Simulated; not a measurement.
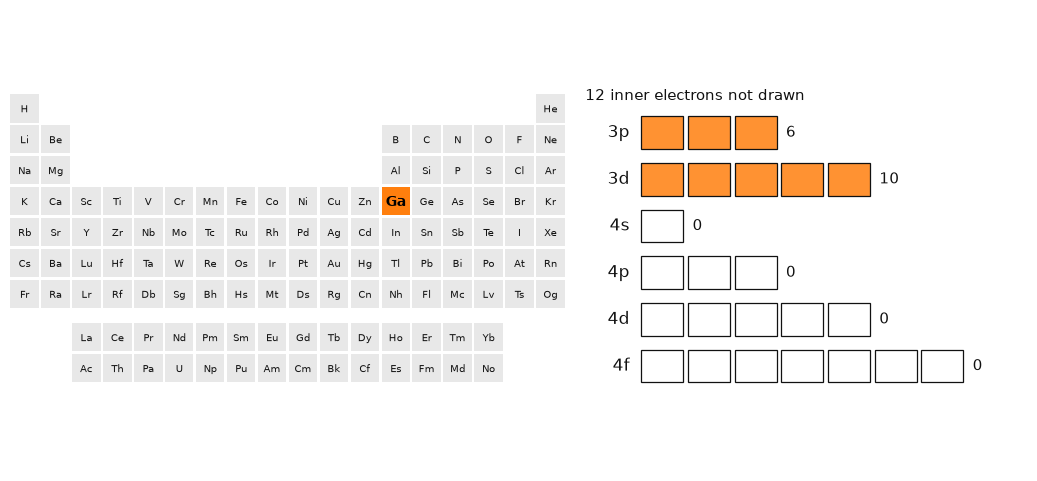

Figure 1. Left, the place of gallium in the periodic table; right, the outer shells as the input fills them: a box for each of the 2l + 1 orbitals, shaded by the share of the shell that is filled, with the electron count at the right.

**Atomic calculation, with input and output: Ga³⁺**

The Ga³⁺ ion in the configuration [Ar] 3d10. Computed at this level: non-relativistic Kohn-Sham, PBE, spin-polarised, spherical densities, point nucleus (the in-house radial solver).

**Input**
```
Z 31
configuration [Ar] 3d10 4s0 4p0 4d0 4f0
relativity non-relativistic
functional pbe,pbe
spin polarised
nucleus point
```

Energies in input and log are in hartree, lengths in bohr.

Hardware: 1 CPU thread, shared host.

**The program's output**
```
1s      1   1.0000        -372.10362507
2s      1   1.0000         -46.49855059
2p      1   3.0000         -41.33761479
3s      1   1.0000          -6.49288389
3p      1   3.0000          -4.81778293
3d      1   5.0000          -1.94228642
4s      1   0.0000          -1.32177737
4p      1   0.0000          -0.99341733
4d      1   0.0000          -0.55492888
4f      1   0.0000          -0.30564424
1s      2   1.0000        -372.10362507
2s      2   1.0000         -46.49855059
2p      2   3.0000         -41.33761479
3s      2   1.0000          -6.49288389
3p      2   3.0000          -4.81778293
3d      2   5.0000          -1.94228642
4s      2   0.0000          -1.32177737
4p      2   0.0000          -0.99341733
4d      2   0.0000          -0.55492888
4f      2   0.0000          -0.30564424
Etot -1922.4602878291184
Ekin 1921.219974185621
Encl -4567.871409223431
Eh 798.1381845147623
Exc -73.94703730607054
err 5.406682038298355e-10
it 15
```

**Orbitals**

```csv
orbital,occupation,energy (eV),⟨r⟩ (bohr),outer maximum (bohr)
1s up,1,−10125.5,0.04943,0.0326
1s down,1,−10125.5,0.04943,0.0326
2s up,1,−1265.3,0.2215,0.186
2s down,1,−1265.3,0.2215,0.186
2p up,3,−1124.9,0.1922,0.148
2p down,3,−1124.9,0.1922,0.148
3s up,1,−176.680,0.6626,0.574
3s down,1,−176.680,0.6626,0.574
3p up,3,−131.099,0.6833,0.571
3p down,3,−131.099,0.6833,0.571
3d up,5,−52.852,0.7839,0.532
3d down,5,−52.852,0.7839,0.532
4s up,0,−35.967,1.984,1.74
4s down,0,−35.967,1.984,1.74
4p up,0,−27.032,2.290,2.00
4p down,0,−27.032,2.290,2.00
```

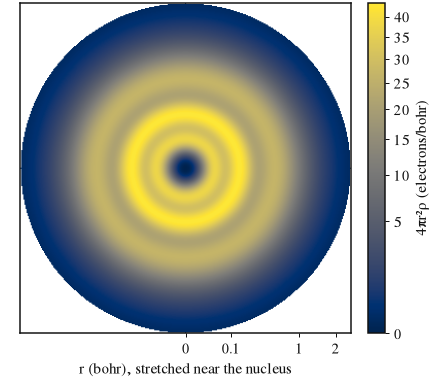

Figure 2. The radial density 4πr²ρ as a disc about the nucleus, with the radius drawn as r to the power 0.4. There are 3 maxima, at r = 0.0350, 0.156 and 0.549 bohr, parted by minima at 0.0737 and 0.345 bohr, inside which lie 2.1 and 11.0 electrons.

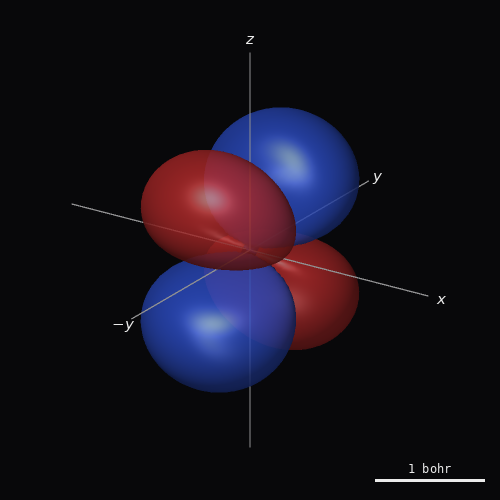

Figure 3. The 3d(yz) orbital. The radial function comes from the spherical calculation and is multiplied by a real spherical harmonic; the overall sign is chosen so that the largest lobe of P(r) is positive. The surface of constant |ψ| that holds about 85 % of the electron is drawn, blue where ψ is positive and red where it is negative. It has the nodal planes xy and xz and no radial node. The maximum of P² lies at 0.532 bohr, ⟨r⟩ = 0.784 bohr, 90 % of the charge lies within 1.34 bohr, and the eigenvalue is −52.9 eV, with 10 electrons in the shell.

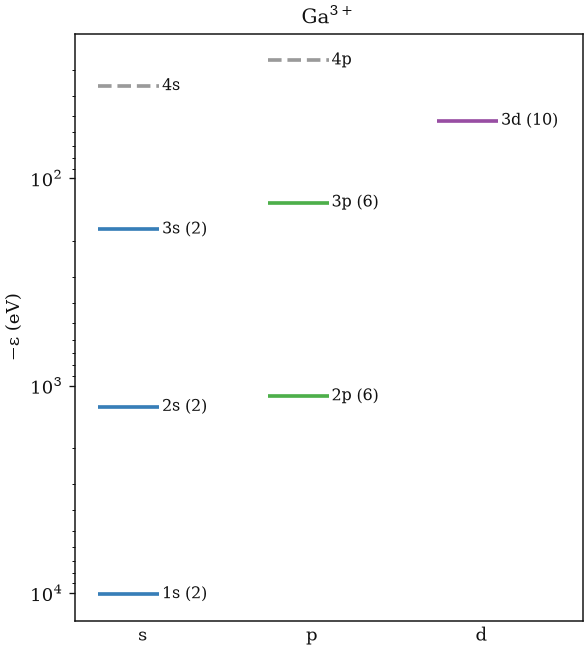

Figure 4. The occupied levels and a few empty ones, on a logarithmic scale of binding energy, are drawn by angular momentum (occupations in brackets, empty levels dashed). The highest occupied level is 3d at −52.9 eV. The highest 4 occupied levels, from the top down, are 3d (−52.9 eV), 3p (−131.1 eV), 3s (−176.7 eV), 2p (−1125 eV). The lowest empty level drawn is 4s at −36.0 eV.

**Results in brief**

```tsv
quantity	value
outcome	converged
total energy	−1922.4603 hartree
kinetic energy	1921.2200 hartree
electron–nucleus energy	−4567.8714 hartree
Hartree energy	798.138185 hartree
exchange–correlation energy	−73.947037 hartree
radius at density 0.001 e/bohr³	2.58 bohr
SCF iterations	15
wall time	2.9 s
```
